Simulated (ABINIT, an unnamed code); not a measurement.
# SiTe2 (Fm-3m): zone-centre phonons

Aim: the zone-centre modes of SiTe2 (Fm-3m).

Program: ABINIT 10.8.3. Level of theory: DFT LDA, scalar-relativistic, plane waves, HGH norm-conserving pseudopotentials. Results are calculated unless marked as measured.

The structure was built from a prototype and need not be the compound's stable phase.

**1. The starting structure**

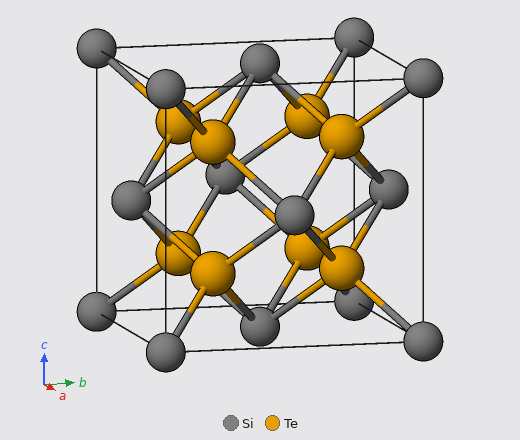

Start, viewed slightly off an axis; silicon grey, tellurium orange. This picture shows the conventional cell, with its axes. Some periodic images of atoms are drawn too.

**2. Relaxation**

Frequencies change by per cents with a per cent of volume, so the structure is first brought to rest at this level of theory.

The starting cell comes from a relaxation made beforehand in the unnamed code (LDA, PseudoDojo NC).

File relax.abi:

```
# relaxation
ionmov 2
optcell 2
dilatmx 1.08
ntime 40
tolmxf 1.0d-05
tolvrs 1.0d-14
prtwf 0
prtden 0
chksymtnons 0

# basis, mesh and filling
ecut 20.0
ecutsm 0.5
ixc 7
ngkpt 8 8 8
nshiftk 1
shiftk 0.0 0.0 0.0
istwfk *1
occopt 3
tsmear 0.01
nband 14
nstep 100
diemac 1000000.0
prtebands 0
prtgsr 0

# cell and atoms
acell 3*1.0 Angstrom
rprim 
    0.0 3.396575006 3.396575006
    3.396575006 0.0 3.396575006
    3.396575006 3.396575006 0.0
ntypat 2
znucl 14 52
natom 3
typat 1 2 2
xred 
    0.0 0.0 0.0
    0.25 0.25 0.25
    0.75 0.75 0.75
pp_dirpath "./pseudo"
pseudos "Si.hgh, Te.hgh"
```

Run with:

```sh
OMP_NUM_THREADS=1 mpirun -n 2 abinit relax.abi > relax.log
```

Numbers of over 12 decimals in the logs are rounded to 6 here.

relax.abo, the main output file:

```text
[banners, grids, parts of the stress and lines that vanish by symmetry left out]
- input  file    -> relax.abi
- output file    -> relax.abo
- root for input  files -> relaxi
[...]
Symmetries : space group Fm -3 m (#225); Bravais cF (face-center cubic)
[...]
mpw =        2884          nfft =       64000          nkpt =          29
[...]
== DATASET  1 ==================================================================
[...]
cutoff_energies: {ecut:  20.0, pawecutdg:  -1.0, }
[...]
Exchange-correlation functional for the present dataset will be:
  LDA: Perdew-Wang 92 LSD fit to Ceperley-Alder data - ixc=7
[...]
ETOT  1  -20.396098514077    -2.040E+01 2.586E-02 4.362E+01
 ETOT  2  -20.415385670649    -1.929E-02 1.452E-03 3.006E+00
 ETOT  3  -20.415898797777    -5.131E-04 6.193E-04 4.665E-01
 ETOT  4  -20.415954200769    -5.540E-05 1.244E-04 3.880E-02
 ETOT  5  -20.415957370440    -3.170E-06 9.194E-05 9.155E-05
[...]
At SCF step   10       vres2   =  3.53E-16 < tolvrs=  1.00E-14 =>converged.
[...]
sigma(1 1)= -3.72839625E-05  sigma(3 2)=  0.00000000E+00
  sigma(2 2)= -3.72839625E-05  sigma(3 1)=  0.00000000E+00
  sigma(3 3)= -3.72839625E-05  sigma(2 1)=  0.00000000E+00
[...]
convergence: {deltae: -2.309E-13, res2:  3.532E-16, residm:  9.334E-06, diffor: null, }
etotal    :  -2.04159574E+01
[...]
ETOT  1  -20.416014419439    -2.042E+01 1.218E-05 2.677E-02
[...]
At SCF step    8       vres2   =  1.66E-15 < tolvrs=  1.00E-14 =>converged.
[...]
sigma(1 1)= -3.09122084E-05  sigma(3 2)=  0.00000000E+00
  sigma(2 2)= -3.09122084E-05  sigma(3 1)=  0.00000000E+00
  sigma(3 3)= -3.09122084E-05  sigma(2 1)=  0.00000000E+00
[...]
convergence: {deltae: -3.553E-15, res2:  1.657E-15, residm:  5.432E-06, diffor: null, }
etotal    :  -2.04160179E+01
[...]
ETOT  1  -20.416070324532    -2.042E+01 5.295E-06 6.554E-01
[...]
At SCF step    9       vres2   =  2.95E-16 < tolvrs=  1.00E-14 =>converged.
[...]
sigma(1 1)= -8.77433868E-07  sigma(3 2)=  0.00000000E+00
  sigma(2 2)= -8.77433868E-07  sigma(3 1)=  0.00000000E+00
  sigma(3 3)= -8.77433868E-07  sigma(2 1)=  0.00000000E+00
[...]
convergence: {deltae:  4.476E-13, res2:  2.950E-16, residm:  4.589E-07, diffor: null, }
etotal    :  -2.04161566E+01
[...]
ETOT  1  -20.416156625637    -2.042E+01 1.387E-06 5.673E-04
[...]
ETOT  6  -20.416156699735     1.563E-13 7.990E-07 5.457E-13
 ETOT  7  -20.416156699735    -1.776E-14 9.122E-07 7.113E-15
 At SCF step    7       vres2   =  7.11E-15 < tolvrs=  1.00E-14 =>converged.
[...]
sigma(1 1)= -1.81382812E-08  sigma(3 2)=  0.00000000E+00
  sigma(2 2)= -1.81382812E-08  sigma(3 1)=  0.00000000E+00
  sigma(3 3)= -1.81382812E-08  sigma(2 1)=  0.00000000E+00
[...]
convergence: {deltae: -1.776E-14, res2:  7.113E-15, residm:  9.122E-07, diffor: null, }
etotal    :  -2.04161567E+01
[...]
At Broyd/MD step   4, gradients are converged :
[...]
sigma(1 1)= -1.81382812E-08  sigma(3 2)=  0.00000000E+00
  sigma(2 2)= -1.81382812E-08  sigma(3 1)=  0.00000000E+00
  sigma(3 3)= -1.81382812E-08  sigma(2 1)=  0.00000000E+00
[...]
- sigma(1 1)= -5.33646657E-04  sigma(3 2)=  0.00000000E+00
- sigma(2 2)= -5.33646657E-04  sigma(3 1)=  0.00000000E+00
- sigma(3 3)= -5.33646657E-04  sigma(2 1)=  0.00000000E+00
[...]
fcart     -0.0000000000E+00 -0.0000000000E+00 -0.0000000000E+00
           strten     -1.8138281201E-08 -1.8138281201E-08 -1.8138281198E-08
================================================================================

[key lines of the parts left out:]
pressure_GPa:   5.3365E-04
Total energy (etotal) [Ha]= -2.04161566997350E+01
```

The job ended after 66 s (2 MPI ranks of Arm Neoverse V2, shared host; 2.2 min of CPU time).

The steps of the relaxation:

```csv
step,energy less that of the first step (eV),largest force (eV/Å),volume (Å³)
1,0.0000,0.0000,78.37
2,-0.0016,0.0000,78.63
3,-0.0054,0.0000,79.95
4,-0.0054,0.0000,79.98
```

```csv
"conventional cell, symmetrised",before,after,change
a (Å),6.793,6.839,+0.7 %
b (Å),6.793,6.839,+0.7 %
c (Å),6.793,6.839,+0.7 %
volume (Å³/atom),26.12,26.66,+2.1 %
```

The relaxed structure:

```
Si Te
1.0
     0.00000    3.41973    3.41973
     3.41973    0.00000    3.41973
     3.41973    3.41973    0.00000
Si Te
1 2
Direct
  0.00000 0.00000 0.00000
  0.25000 0.25000 0.25000
  0.75000 0.75000 0.75000
```

Read from the output:

```yaml
volume_per_atom: 26.66 Å³
pressure: 5.34e-4 GPa
gap_on_the_k_mesh: 0 eV
```

The volume changes by +2.1 % from the cell with which this run began.

**3. Ground state**

The response is built on these wavefunctions, so the potential is converged far more tightly than an energy would need. ecutsm is kept as in the relaxation, so that the cell stays at rest. Occupations are smeared.

File gs.abi:

```
# ground state
tolvrs 1.0d-16
prtden 1
prtwf 1

# basis, mesh and filling
ecut 20.0
ecutsm 0.5
ixc 7
ngkpt 8 8 8
nshiftk 1
shiftk 0.0 0.0 0.0
istwfk *1
occopt 3
tsmear 0.01
nband 14
nstep 100
diemac 1000000.0
prtebands 0
prtgsr 0

# cell and atoms
acell 3*1.0 Angstrom
rprim 
    0.0 3.419732368 3.419732368
    3.419732368 0.0 3.419732368
    3.419732368 3.419732368 0.0
ntypat 2
znucl 14 52
natom 3
typat 1 2 2
xred 
    0.0 0.0 0.0
    0.25 0.25 0.25
    0.75 0.75 0.75
pp_dirpath "./pseudo"
pseudos "Si.hgh, Te.hgh"
```

Run with:

```sh
OMP_NUM_THREADS=1 mpirun -n 2 abinit gs.abi > gs.log
```

gs.abo, the main output file:

```text
[banners, grids, parts of the stress and lines that vanish by symmetry left out]
- input  file    -> gs.abi
- output file    -> gs.abo
- root for input  files -> gsi
[...]
Symmetries : space group Fm -3 m (#225); Bravais cF (face-center cubic)
[...]
mpw =        2332          nfft =       64000          nkpt =          29
[...]
== DATASET  1 ==================================================================
[...]
cutoff_energies: {ecut:  20.0, pawecutdg:  -1.0, }
[...]
Exchange-correlation functional for the present dataset will be:
  LDA: Perdew-Wang 92 LSD fit to Ceperley-Alder data - ixc=7
[...]
ETOT  1  -20.397826601611    -2.040E+01 1.665E-02 3.932E+01
 ETOT  2  -20.415678372714    -1.785E-02 5.128E-03 2.586E+00
 ETOT  3  -20.416098444072    -4.201E-04 4.058E-03 4.580E-01
 ETOT  4  -20.416153384969    -5.494E-05 8.954E-04 4.038E-02
 ETOT  5  -20.416156686437    -3.301E-06 8.000E-04 1.062E-04
[...]
ETOT 10  -20.416156699732     2.025E-13 3.844E-05 3.377E-16
 ETOT 11  -20.416156699732    -7.105E-14 1.097E-04 1.988E-18
 At SCF step   11       vres2   =  1.99E-18 < tolvrs=  1.00E-16 =>converged.
[...]
sigma(1 1)= -1.81341718E-08  sigma(3 2)=  0.00000000E+00
  sigma(2 2)= -1.81341718E-08  sigma(3 1)=  0.00000000E+00
  sigma(3 3)= -1.81341718E-08  sigma(2 1)=  0.00000000E+00
[...]
convergence: {deltae: -7.105E-14, res2:  1.988E-18, residm:  1.097E-04, diffor: null, }
etotal    :  -2.04161567E+01
[...]
sigma(1 1)= -1.81341718E-08  sigma(3 2)=  0.00000000E+00
  sigma(2 2)= -1.81341718E-08  sigma(3 1)=  0.00000000E+00
  sigma(3 3)= -1.81341718E-08  sigma(2 1)=  0.00000000E+00
[...]
- sigma(1 1)= -5.33525753E-04  sigma(3 2)=  0.00000000E+00
- sigma(2 2)= -5.33525753E-04  sigma(3 1)=  0.00000000E+00
- sigma(3 3)= -5.33525753E-04  sigma(2 1)=  0.00000000E+00
[...]
fcart     -0.0000000000E+00 -0.0000000000E+00 -0.0000000000E+00
           strten     -1.8134171752E-08 -1.8134171753E-08 -1.8134171754E-08
================================================================================

[key lines of the parts left out:]
pressure_GPa:   5.3353E-04
```

Run time: 27 s. Hardware: 2 MPI ranks; 39 s of CPU time.

The cell stands at 5.3e-4 GPa, close enough for phonons.

**4. Linear response at Γ**

At q = 0 one unit cell holds all displacements. The response is solved for single atoms along the cell's directions, and symmetry skips those that follow from others. The crystal is treated as a metal, which screens a static field, so no field response is asked.

File dfpt_gamma.abi:

```

# common to the responses
getwfk_filepath "gso_WFK"
kptopt 2
nqpt 1
qpt 0.0 0.0 0.0
asr 0
chneut 0

# displacements
rfphon 1
rfatpol 1 3
rfdir 1 1 1
tolvrs 1.0d-10
prtwf 0

# basis, mesh and filling
ecut 20.0
ecutsm 0.5
ixc 7
ngkpt 8 8 8
nshiftk 1
shiftk 0.0 0.0 0.0
istwfk *1
occopt 3
tsmear 0.01
nband 14
nstep 100
diemac 1000000.0
prtebands 0
prtgsr 0

# cell and atoms
acell 3*1.0 Angstrom
rprim 
    0.0 3.419732368 3.419732368
    3.419732368 0.0 3.419732368
    3.419732368 3.419732368 0.0
ntypat 2
znucl 14 52
natom 3
typat 1 2 2
xred 
    0.0 0.0 0.0
    0.25 0.25 0.25
    0.75 0.75 0.75
pp_dirpath "./pseudo"
pseudos "Si.hgh, Te.hgh"
```

Run with:

```sh
OMP_NUM_THREADS=1 mpirun -n 2 abinit dfpt_gamma.abi > dfpt_gamma.log
```

dfpt_gamma.abo, the main output file:

```text
[banners, grids, parts of the stress and lines that vanish by symmetry left out]
- input  file    -> dfpt_gamma.abi
- output file    -> dfpt_gamma.abo
- root for input  files -> dfpt_gammai
- root for output files -> dfpt_gammao

 Symmetries : space group Fm -3 m (#225); Bravais cF (face-center cubic)
================================================================================
 Values of the parameters that define the memory need of the present run (RF).
     intxc =       0      iscf =       7    lmnmax =       6     lnmax =       6
     mgfft =      40  mpssoang =       3    mqgrid =    3001     natom =       3
  nloc_mem =       1    nspden =       1   nspinor =       1    nsppol =       1
      nsym =      48    n1xccc =       0    ntypat =       2    occopt =       3
   xclevel =       1
-    mband =          14        mffmem =           1         mkmem =         130
-   mkqmem =         130        mk1mem =         130           mpw =        2332
      nfft =       64000          nkpt =         260
- my_mband =          14
================================================================================
================================================================================

--------------------------------------------------------------------------------
------------- Echo of variables that govern the present computation ------------
--------------------------------------------------------------------------------
-
- outvars: echo of selected default values
-   iomode0 =  0 , fftalg0 =312 , wfoptalg0 =  0
-
- outvars: echo of global parameters not present in the input file
-  max_nthreads =    1
-
 -outvars: echo values of preprocessed input variables
 [... echo left out ...]
================================================================================

 chkinp: Checking input parameters for consistency.

[...]
== DATASET  1 ==================================================================
-   mpi_nproc: 2, omp_nthreads: 1 (-1 if OMP is not activated)

--- !DatasetInfo
iteration_state: {dtset: 1, }
dimensions: {natom: 3, nkpt: 260, mband: 14, nsppol: 1, nspinor: 1, nspden: 1, mpw: 2332, }
cutoff_energies: {ecut:  20.0, pawecutdg:  -1.0, }
electrons: {nelect:   1.60000000E+01, charge:   0.00000000E+00, occopt:   3.00000000E+00, tsmear:   1.00000000E-02, }
meta: {optdriver: 1, rfphon: 1, }
...

 mkfilename: getwfk from: gso_WFK

 Exchange-correlation functional for the present dataset will be:
  LDA: Perdew-Wang 92 LSD fit to Ceperley-Alder data - ixc=7
 Citation for XC functional:
  J.P.Perdew and Y.Wang, PRB 45, 13244 (1992)

 Real(R)+Recip(G) space primitive vectors, cartesian coordinates (Bohr,Bohr^-1):
 R(1)=  0.0000000  6.4623576  6.4623576  G(1)= -0.0773711  0.0773711  0.0773711
 R(2)=  6.4623576  0.0000000  6.4623576  G(2)=  0.0773711 -0.0773711  0.0773711
 R(3)=  6.4623576  6.4623576  0.0000000  G(3)=  0.0773711  0.0773711 -0.0773711
 Unit cell volume ucvol=  5.3976281E+02 bohr^3
 Angles (23,13,12)=  6.00000000E+01  6.00000000E+01  6.00000000E+01 degrees
 setup1 : take into account q-point for computing boxcut.

 getcut: wavevector=  0.0000  0.0000  0.0000  ngfft=  40  40  40
         ecut(hartree)=     20.000   => boxcut(ratio)=   2.17407

--- Pseudopotential description ------------------------------------------------
- pspini: atom type   1  psp file is ./pseudo/Si.hgh

- pspini: atom type   2  psp file is ./pseudo/Te.hgh

   1.21863464E+03                                ecore*ucvol(ha*bohr**3)
--------------------------------------------------------------------------------

 ==>  initialize data related to q vector <==

 The list of irreducible perturbations for this q vector is:
    1)    idir= 1    ipert=   1
    2)    idir= 1    ipert=   2

[...]
The perturbation idir=   2  ipert=   1 is
 symmetric of a previously calculated perturbation.
 So, its SCF calculation is not needed.

 The perturbation idir=   3  ipert=   1 is
 symmetric of a previously calculated perturbation.
 So, its SCF calculation is not needed.

 The perturbation idir=   2  ipert=   2 is
 symmetric of a previously calculated perturbation.
 So, its SCF calculation is not needed.

 The perturbation idir=   3  ipert=   2 is
 symmetric of a previously calculated perturbation.
 So, its SCF calculation is not needed.

 The perturbation idir=   1  ipert=   3 is
 symmetric of a previously calculated perturbation.
 So, its SCF calculation is not needed.

 The perturbation idir=   2  ipert=   3 is
 symmetric of a previously calculated perturbation.
 So, its SCF calculation is not needed.

 The perturbation idir=   3  ipert=   3 is
 symmetric of a previously calculated perturbation.
 So, its SCF calculation is not needed.

--------------------------------------------------------------------------------
 Perturbation wavevector (in red.coord.)   0.000000  0.000000  0.000000
 Perturbation : displacement of atom   1   along direction   1
 Found     4 symmetries that leave the perturbation invariant.

[...]
dfpt_looppert : total number of electrons, from k and k+q
  fully or partially occupied states are    1.600000E+01 and    1.600000E+01.
 Initialisation of the first-order wave-functions :
  ireadwf=   0

--- !BeginCycle
iteration_state: {dtset: 1, }
solver: {iscf: 7, nstep: 100, nline: 4, wfoptalg: 0, }
tolerances: {tolvrs: 1.00E-10, }
...

     iter   2DEtotal(Ha)        deltaE(Ha) residm    vres2
-ETOT  1   45.708407143749     -7.685E+01 1.984E+00 1.228E+05
 ETOT  2   1.052730     -4.466E+01 1.780E-01 5.070E+02
 ETOT  3  0.803213     -2.495E-01 2.493E-03 8.086E+01
 ETOT  4  0.785238     -1.798E-02 4.613E-05 1.046E+00
 ETOT  5  0.785051     -1.868E-04 9.372E-07 9.576E-03
[...]
At SCF step   10       vres2   =  8.52E-12 < tolvrs=  1.00E-10 =>converged.
[...]
Mean square residual over all n,k,spin=   27.441E-18; max=  21.760E-16

 Thirteen components of 2nd-order total energy (hartree) are
 1,2,3: 0th-order hamiltonian combined with 1st-order wavefunctions
     kin0=   1.43929781E+02 eigvalue=   2.18696858E+00  local=  -1.36275856E+02
 4,5,6: 1st-order hamiltonian combined with 1st and 0th-order wfs
 loc psp =   8.30059726E+01  Hartree=   2.78396705E+01     xc=  -1.19712780E+01
 note that "loc psp" includes a xc core correction that could be resolved
 7,8,9: eventually, occupation + non-local contributions
    edocc=   9.48796664E+00     enl0=   8.65758527E+01   enl1=  -3.26552183E+02
 1-9 gives the relaxation energy (to be shifted if some occ is /=2.0)
   erelax=  -1.21773105E+02
 10,11,12 Non-relaxation  contributions : frozen-wavefunctions and Ewald
 fr.local=  -6.53482233E+01 fr.nonlo=   1.56793594E+02  Ewald=   3.11127830E+01
 13,14 Frozen wf xc core corrections (1) and (2)
 frxc 1  =   0.00000000E+00  frxc 2 =   0.00000000E+00
 Resulting in :
 2DEtotal=    0.7850488971E+00 Ha. Also 2DEtotal=    0.213622687610E+02 eV
    (2DErelax=   -1.2177310529E+02 Ha. 2DEnonrelax=    1.2255815419E+02 Ha)
    (  non-var. 2DEtotal :    7.8504885514E-01 Ha)

[...]
Perturbation wavevector (in red.coord.)   0.000000  0.000000  0.000000
 Perturbation : displacement of atom   2   along direction   1
 Found     2 symmetries that leave the perturbation invariant.

--------------------------------------------------------------------------------

--------------------------------------------------------------------------------

 dfpt_looppert : total number of electrons, from k and k+q
  fully or partially occupied states are    1.600000E+01 and    1.600000E+01.
 Initialisation of the first-order wave-functions :
  ireadwf=   0

--- !BeginCycle
iteration_state: {dtset: 1, }
solver: {iscf: 7, nstep: 100, nline: 4, wfoptalg: 0, }
tolerances: {tolvrs: 1.00E-10, }
...

     iter   2DEtotal(Ha)        deltaE(Ha) residm    vres2
-ETOT  1   84.100988409237     -2.155E+02 1.692E+00 2.474E+05
[...]
ETOT 10   2.035330     -6.366E-12 3.157E-14 1.874E-10
 ETOT 11   2.035330     -6.480E-12 9.022E-16 3.787E-12

 At SCF step   11       vres2   =  3.79E-12 < tolvrs=  1.00E-10 =>converged.
[...]
Mean square residual over all n,k,spin=   17.450E-18; max=  90.222E-17

 Thirteen components of 2nd-order total energy (hartree) are
 1,2,3: 0th-order hamiltonian combined with 1st-order wavefunctions
     kin0=   2.48002382E+02 eigvalue=   7.32199308E+00  local=  -5.56876635E+01
 4,5,6: 1st-order hamiltonian combined with 1st and 0th-order wfs
 loc psp =  -3.53146172E+02  Hartree=   6.20721840E+01     xc=  -2.71827313E+01
 note that "loc psp" includes a xc core correction that could be resolved
 7,8,9: eventually, occupation + non-local contributions
    edocc=   1.82738752E+01     enl0=   4.48121898E+01   enl1=  -2.42078286E+02
 1-9 gives the relaxation energy (to be shifted if some occ is /=2.0)
   erelax=  -2.97612229E+02
 10,11,12 Non-relaxation  contributions : frozen-wavefunctions and Ewald
 fr.local=   1.40236068E+02 fr.nonlo=   1.20520513E+02  Ewald=   3.88909788E+01
 13,14 Frozen wf xc core corrections (1) and (2)
 frxc 1  =   0.00000000E+00  frxc 2 =   0.00000000E+00
 Resulting in :
 2DEtotal=    0.2035330147E+01 Ha. Also 2DEtotal=    0.553841547769E+02 eV
    (2DErelax=   -2.9761222883E+02 Ha. 2DEnonrelax=    2.9964755898E+02 Ha)
    (  non-var. 2DEtotal :    2.0353300076E+00 Ha)

[...]
---- first-order wavefunction calculations are completed ----

 ==> Compute Derivative Database <==

 [... matrices left out ...]
  Phonon wavevector (reduced coordinates) :  0.00000  0.00000  0.00000
 Phonon energies in Hartree :
   4.863246E-06  4.863246E-06  4.863247E-06  4.350617E-04  4.350617E-04
   4.350617E-04  4.514444E-04  4.514444E-04  4.514444E-04
 Phonon frequencies in cm-1    :
-  1.067359E+00  1.067359E+00  1.067359E+00  9.548502E+01  9.548502E+01
-  9.548502E+01  9.908060E+01  9.908060E+01  9.908060E+01

== END DATASET(S) ==============================================================
================================================================================

 -outvars: echo values of variables after computation
            acell      1.8897261259E+00  1.8897261259E+00  1.8897261259E+00 Bohr
           etotal      2.0353301473E+00
            fcart      0.0000000000E+00  0.0000000000E+00  0.0000000000E+00
           strten      0.0000000000E+00  0.0000000000E+00  0.0000000000E+00
================================================================================
```

Elapsed: 2.6 min, on 2 MPI ranks; 5 min of CPU time.

This step gave:

- largest acoustic frequency at the zone centre before the sum rule: 1.07 cm⁻¹
- highest optical zone-centre mode (no LO-TO term): 99.08 cm⁻¹
- lowest optical zone-centre mode: 95.49 cm⁻¹

The acoustic modes at Γ come out as far as 1.1 cm⁻¹ from zero, where they should vanish, a small numerical error.

[end of part 1 of 2]

[Host names and launcher messages were left out of these logs when they were recorded.]

[Logs are printed without paths, hosts, clocks, repeated set-up lines and the standing remarks that a program may print on its own settings, such as how far it seeks lower states.]

[Hosts, paths, dates, database ids (printed as entryN), source tags and the programs' standing remarks are cut or masked in the printed files.]
